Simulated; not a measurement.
# YPtClO4: a short molecular-dynamics run, part 2 of 2

Aim: set YPtClO4 (an element-swapped structure, 14 atoms, not relaxed) in motion for 40 steps of 0.5 fs under a Langevin thermostat at 600 K, and see how temperature, energy and positions respond.

DFT PBE, plane waves, PAW, scalar-relativistic, no spin polarisation. The steps go on from the part before.

## 4. What the atoms did

One step in 3; energies are changes from step 0; msd is the mean square displacement from the start, the centre of mass held:

| time (fs) | T (K) | potential energy change (meV/atom) | msd O (Å²) | msd Cl (Å²) | msd Y (Å²) | msd Pt (Å²) |
| --- | --- | --- | --- | --- | --- | --- |
| 0.0 | 557 | 0.0 | 0.000 | 0.000 | 0.000 | 0.000 |
| 1.5 | 553 | 4.9 | 0.000 | 0.000 | 0.000 | 0.000 |
| 3.0 | 550 | 5.4 | 0.001 | 0.001 | 0.000 | 0.000 |
| 4.5 | 592 | 0.7 | 0.001 | 0.002 | 0.000 | 0.000 |
| 6.0 | 633 | -5.7 | 0.003 | 0.003 | 0.000 | 0.000 |
| 7.5 | 707 | -13.0 | 0.004 | 0.005 | 0.001 | 0.000 |
| 9.0 | 701 | -19.1 | 0.007 | 0.007 | 0.001 | 0.000 |
| 10.5 | 700 | -23.1 | 0.009 | 0.010 | 0.001 | 0.000 |
| 12.0 | 688 | -24.1 | 0.012 | 0.013 | 0.001 | 0.000 |
| 13.5 | 631 | -22.3 | 0.016 | 0.016 | 0.001 | 0.000 |
| 15.0 | 586 | -18.4 | 0.020 | 0.019 | 0.002 | 0.000 |
| 16.5 | 527 | -13.5 | 0.023 | 0.023 | 0.002 | 0.001 |
| 18.0 | 490 | -9.7 | 0.027 | 0.026 | 0.002 | 0.001 |
| 19.5 | 508 | -7.0 | 0.030 | 0.030 | 0.003 | 0.001 |
| 20.0 | 487 | -6.6 | 0.031 | 0.031 | 0.003 | 0.001 |

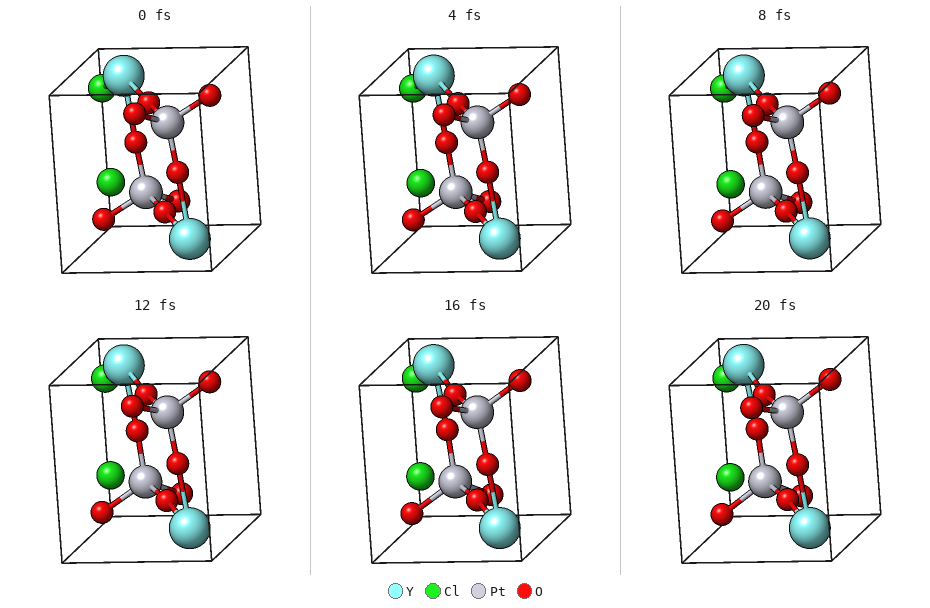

Six frames of the run, seen slightly off an axis. Each atom of the cell is drawn once. Atoms are followed across the cell's faces. Sticks are the contacts of the first frame, kept unless stretched by 40 %.

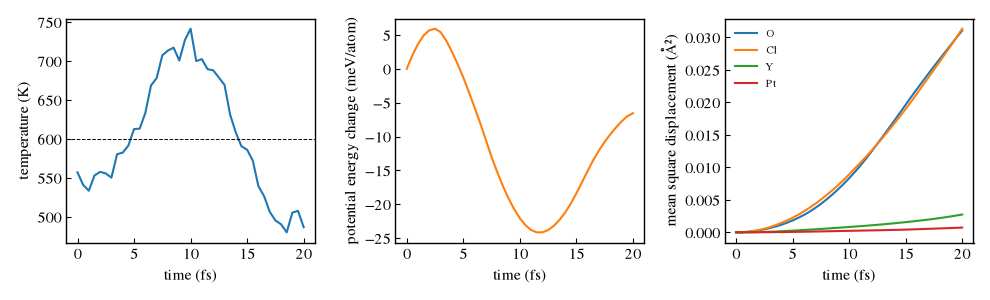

Time series of the run, each on its own scale. The dashed line is the set temperature.

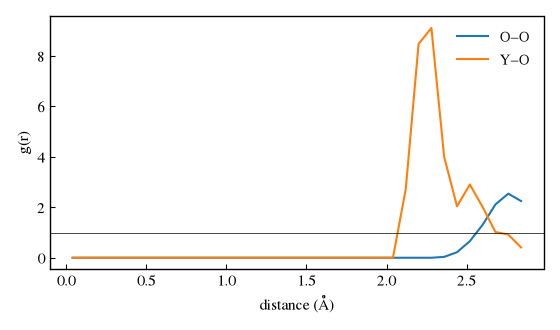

Pair distribution functions over the second half of the run, in bins of 0.08 Å, lightly smoothed, out to 2.9 Å.

First peaks of g(r) (not always the tallest), and, where a minimum follows, the mean number of second-named atoms round a first-named one up to the next minimum:

| pair | peak (Å) | height | minimum (Å) | neighbours |
| --- | --- | --- | --- | --- |
| Y–O | 2.28 | 9.1 | - | - |

## 5. Snapshots as a file

Positions (Å) and forces (eV/Å):

```xyz
14
Lattice="5.153 3.645 0.000 5.153 -3.645 0.000 2.030 0.000 -6.587" Properties=species:S:1:pos:R:3:forces:R:3 pbc="T T T" time_fs=3.0 T=550 dE=0.0755
Y     4.095    0.000   -5.867   -0.320   -0.013    0.102
Y     8.254    0.001   -0.733    0.243    0.001   -0.024
Cl    0.583    0.007   -1.540   -0.036   -0.012    0.109
Cl   11.757   -0.028   -5.010    0.060    0.046   -0.231
Pt    4.286    0.002   -1.777    2.110   -0.303   -0.465
Pt    8.045    0.001   -4.815   -1.399   -0.152    1.404
O     4.127   -0.023   -3.499   -0.332   -0.032   -3.087
O     8.213    0.002   -3.079    0.346   -0.012    2.668
O     6.349    0.019   -5.232   -2.809   -0.007   -0.681
O     6.013   -0.014   -1.350    1.564    0.017    0.426
O     8.903   -1.377   -5.596    2.001   -1.359   -1.710
O     3.420   -1.400   -0.992   -1.643   -0.674    1.567
O     3.430    1.391   -1.002   -1.882    1.084    1.741
O     8.908    1.395   -5.551    2.097    1.418   -1.821
14
Lattice="5.153 3.645 0.000 5.153 -3.645 0.000 2.030 0.000 -6.587" Properties=species:S:1:pos:R:3:forces:R:3 pbc="T T T" time_fs=5.5 T=613 dE=-0.0484
Y     4.102   -0.001   -5.873   -0.361   -0.020    0.071
Y     8.256    0.001   -0.738    0.234   -0.007    0.087
Cl    0.583    0.013   -1.518   -0.001   -0.022   -0.013
Cl   11.761   -0.050   -5.002    0.023    0.084   -0.219
Pt    4.281    0.005   -1.780    2.087   -0.433    0.212
Pt    8.042    0.002   -4.816   -0.878   -0.338    1.198
O     4.121   -0.039   -3.500   -0.313   -0.046   -2.937
O     8.222    0.008   -3.076    0.351   -0.016    2.419
O     6.346    0.038   -5.221   -2.825   -0.012   -0.658
O     6.032   -0.027   -1.355    0.725    0.045    0.231
O     8.894   -1.383   -5.619    1.715   -0.939   -1.395
O     3.414   -1.423   -0.967   -1.175    0.157    1.209
O     3.430    1.410   -0.988   -1.508    0.436    1.437
O     8.904    1.412   -5.537    1.928    1.112   -1.643
14
Lattice="5.153 3.645 0.000 5.153 -3.645 0.000 2.030 0.000 -6.587" Properties=species:S:1:pos:R:3:forces:R:3 pbc="T T T" time_fs=8.5 T=717 dE=-0.2423
Y     4.109    0.000   -5.877   -0.385   -0.020    0.009
Y     8.257    0.000   -0.745    0.249   -0.016    0.251
Cl    0.582    0.022   -1.490    0.022   -0.032   -0.190
Cl   11.769   -0.074   -4.995   -0.050    0.127   -0.186
Pt    4.277    0.007   -1.785    1.893   -0.455    0.566
Pt    8.040    0.002   -4.817   -0.700   -0.391    1.065
O     4.110   -0.054   -3.513   -0.246   -0.032   -2.168
O     8.234    0.016   -3.061    0.275   -0.020    1.538
O     6.326    0.060   -5.212   -1.979   -0.039   -0.411
O     6.056   -0.040   -1.366   -0.198    0.097    0.009
O     8.887   -1.395   -5.651    1.252   -0.236   -0.911
O     3.404   -1.448   -0.932   -0.662    1.109    0.753
O     3.426    1.435   -0.962   -0.982   -0.487    0.950
O     8.906    1.440   -5.525    1.511    0.398   -1.275
14
Lattice="5.153 3.645 0.000 5.153 -3.645 0.000 2.030 0.000 -6.587" Properties=species:S:1:pos:R:3:forces:R:3 pbc="T T T" time_fs=11.5 T=690 dE=-0.3380
Y     4.115    0.002   -5.883   -0.400   -0.009   -0.043
Y     8.256    0.000   -0.752    0.277   -0.033    0.421
Cl    0.579    0.029   -1.463    0.022   -0.039   -0.380
Cl   11.774   -0.098   -4.987   -0.120    0.171   -0.155
Pt    4.274    0.009   -1.790    1.635   -0.435    0.366
Pt    8.039    0.003   -4.819   -0.921   -0.383    0.933
O     4.101   -0.067   -3.540   -0.138    0.014   -0.944
O     8.251    0.020   -3.043    0.156   -0.036    0.569
O     6.295    0.079   -5.209   -0.629   -0.101   -0.044
O     6.076   -0.052   -1.381   -0.901    0.151   -0.166
O     8.889   -1.406   -5.685    0.756    0.511   -0.430
O     3.391   -1.466   -0.892   -0.277    1.836    0.344
O     3.419    1.452   -0.927   -0.533   -1.276    0.463
O     8.909    1.468   -5.514    1.072   -0.372   -0.934
14
Lattice="5.153 3.645 0.000 5.153 -3.645 0.000 2.030 0.000 -6.587" Properties=species:S:1:pos:R:3:forces:R:3 pbc="T T T" time_fs=14.5 T=591 dE=-0.2788
Y     4.121    0.006   -5.889   -0.430   -0.018   -0.066
Y     8.259   -0.001   -0.755    0.253   -0.044    0.563
Cl    0.572    0.034   -1.435    0.020   -0.049   -0.576
Cl   11.772   -0.120   -4.983   -0.149    0.209   -0.107
Pt    4.274    0.013   -1.796    1.368   -0.437    0.054
Pt    8.037    0.005   -4.820   -1.055   -0.402    0.862
O     4.094   -0.078   -3.568   -0.040    0.068    0.157
O     8.265    0.030   -3.024    0.034   -0.065   -0.282
O     6.264    0.099   -5.204    0.523   -0.179    0.264
O     6.090   -0.063   -1.398   -1.343    0.200   -0.280
O     8.897   -1.416   -5.718    0.298    1.209    0.007
O     3.377   -1.479   -0.857   -0.006    2.350    0.036
O     3.409    1.460   -0.893   -0.192   -1.835    0.052
O     8.916    1.491   -5.504    0.717   -1.008   -0.686
14
Lattice="5.153 3.645 0.000 5.153 -3.645 0.000 2.030 0.000 -6.587" Properties=species:S:1:pos:R:3:forces:R:3 pbc="T T T" time_fs=17.0 T=506 dE=-0.1686
Y     4.127    0.010   -5.895   -0.457   -0.052   -0.047
Y     8.262   -0.001   -0.758    0.212   -0.018    0.648
Cl    0.568    0.038   -1.414   -0.007   -0.055   -0.740
Cl   11.768   -0.137   -4.982   -0.154    0.231   -0.063
Pt    4.275    0.018   -1.801    1.165   -0.430   -0.086
Pt    8.035    0.006   -4.821   -1.071   -0.420    0.765
O     4.089   -0.082   -3.587    0.015    0.109    0.755
O     8.275    0.038   -3.012   -0.040   -0.090   -0.743
O     6.244    0.115   -5.198    1.202   -0.241    0.451
O     6.096   -0.071   -1.407   -1.527    0.236   -0.332
O     8.902   -1.427   -5.745   -0.007    1.706    0.304
O     3.365   -1.479   -0.832    0.143    2.559   -0.138
O     3.400    1.464   -0.868    0.026   -2.138   -0.220
O     8.927    1.504   -5.493    0.502   -1.399   -0.552
14
Lattice="5.153 3.645 0.000 5.153 -3.645 0.000 2.030 0.000 -6.587" Properties=species:S:1:pos:R:3:forces:R:3 pbc="T T T" time_fs=20.0 T=487 dE=-0.0918
Y     4.135    0.015   -5.903   -0.510   -0.090    0.024
Y     8.266   -0.001   -0.760    0.148    0.050    0.684
Cl    0.561    0.043   -1.390   -0.045   -0.064   -0.914
Cl   11.760   -0.156   -4.983   -0.149    0.253   -0.026
Pt    4.278    0.024   -1.807    0.886   -0.420   -0.284
Pt    8.032    0.008   -4.822   -1.137   -0.416    0.647
O     4.083   -0.085   -3.605    0.064    0.163    1.275
O     8.285    0.042   -3.006   -0.086   -0.109   -0.927
O     6.226    0.134   -5.188    1.735   -0.302    0.602
O     6.093   -0.086   -1.413   -1.487    0.284   -0.350
O     8.901   -1.429   -5.773   -0.202    2.004    0.511
O     3.353   -1.464   -0.805    0.221    2.511   -0.269
O     3.388    1.459   -0.841    0.194   -2.251   -0.465
O     8.940    1.514   -5.472    0.368   -1.613   -0.508
```

## 6. What came out

This closing draws on all 2 parts.

```
                             quantity                                    value
                               length                       40 steps of 0.5 fs
     temperature, first and last step                            557 and 487 K
             temperature, second half            mean 590 K, from 480 to 742 K
        potential energy, second half              -17 meV/atom from the start
mean square displacement, second half  O 0.020, Cl 0.019, Y 0.002, Pt 0.000 Å²
```

**Reading.** Against a set 600 K the second half averages 590 K, going from 742 to 487 K over that half. No atom gets farther than 0.24 Å from its start, with the drift of the whole removed, against a typical distance of 1.8 Å between sites at the start. A run of 20 fs with 14 atoms shows the motion but fixes no equilibrium value. The k-mesh is coarse.

The run behind this (14 atoms in its input) took 4.9 min on 2 threads of Arm Neoverse V1. Launch command: `dft run input.yaml --threads 2 --pin off --max-ram 2560MiB --backend cpu --events-out ev --progress --plain --runs-dir out`. The host was shared, and the program was a development build.
